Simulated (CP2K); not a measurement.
# Acetylacetonitrile: C 1s absorption

Acetylacetonitrile (C₄H₅NO) as a free molecule: its C 1s excitations, computed by linear-response time-dependent DFT in CP2K (PBE with 45 % exact exchange, aug-cc-pVDZ basis) at a relaxed geometry; the core level is corrected by the GW2X method. Each line is drawn as a Gaussian of 0.4 eV full width. Dashed lines mark the ionisation thresholds.

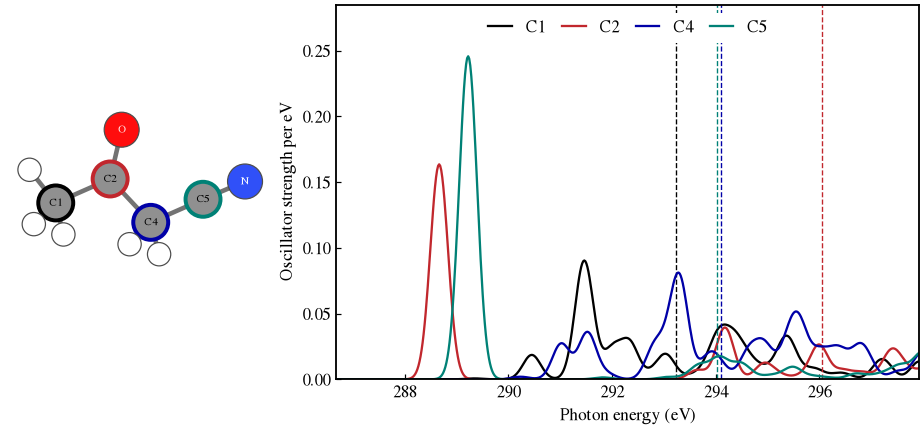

The first maxima lie at 288.7 eV for C2 (bonded to two C and O), 289.2 eV for C5 (bonded to C and N), 290.5 eV, a weak one, for C1 (bonded to C and three H) and 291.0 eV, a weak one, for C4 (bonded to two C and two H). The level of C2 is the deepest: its ionisation energy, 296.1 eV, exceeds that of C1 by 2.8 eV. Against measured spectra such C 1s lines come out up to 2.5 eV too high, by how much varies from molecule to molecule. Vibrations aren't included. Past the threshold the finite basis replaces the continuum by separate lines, which shouldn't be read one by one.

Measured cost: 35 s on 2 threads of Arm Neoverse V2, shared host (CP2K, core-level spectrum, PBEh(45%), all-electron, C4H5NO, 11 atoms, basis aug-cc-pVDZ).
